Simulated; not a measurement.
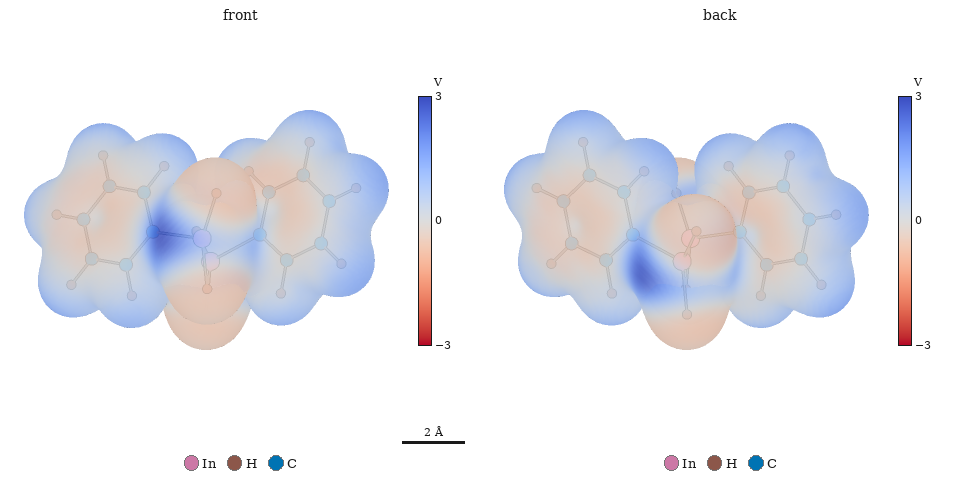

Figure. C₆H₇In···C₆H₇In ((H2In-mu-Ph)2). The electrostatic potential painted on the density surface at 0.004 e/bohr³, seen from the front and from behind; red is negative and blue positive.

Geometry: PBE-D4/def2-SVP; core potentials replace the inner electrons of In.

The calculation used an electronic-structure code, RKS PBE0-D4/def2-SVP.

```xyz
28

In    0.4921    1.6606    0.6193
H    -0.3075    3.0862    0.0161
H     1.1458    1.3814    2.2023
C     1.3785    0.4198   -1.0105
C     2.1009   -0.7617   -0.6952
C     2.8248   -1.4586   -1.6728
C     2.8341   -0.9974   -3.0006
C     2.1253    0.1627   -3.3454
C     1.4086    0.8644   -2.3590
In   -1.1507   -0.5090   -1.3406
H    -0.7108   -2.1430   -1.7252
H    -1.8611    0.6927   -2.3831
C    -1.5532   -0.1142    0.8190
C    -1.0813   -1.0163    1.8093
C    -1.4727   -0.8997    3.1504
C    -2.3400    0.1355    3.5405
C    -2.8184    1.0466    2.5875
C    -2.4308    0.9195    1.2412
H     2.0984   -1.1427    0.3402
H     3.3814   -2.3698   -1.4028
H     3.3960   -1.5481   -3.7709
H     2.1297    0.5261   -4.3852
H     0.8638    1.7799   -2.6434
H    -0.3937   -1.8301    1.5226
H    -1.0972   -1.6147    3.8994
H    -2.6422    0.2327    4.5948
H    -3.4972    1.8595    2.8902
H    -2.8226    1.6377    0.5019
```

### Describe the electrostatic potential map.

The most negative region (about −0.6 V) lies over H3 and H11, the most positive (about +2.5 V) over In1 and In10.

Cost: the PBE0-D4/def2-SVP single point behind this (28 atoms in its input) took 16 s of wall time on 4 threads of Arm Neoverse V1. Launch command: `dft run in.yaml --threads 4 --pin off --events-out ev --progress --plain --max-ram 6963MiB`. The host was shared with other jobs. The program was a development build.
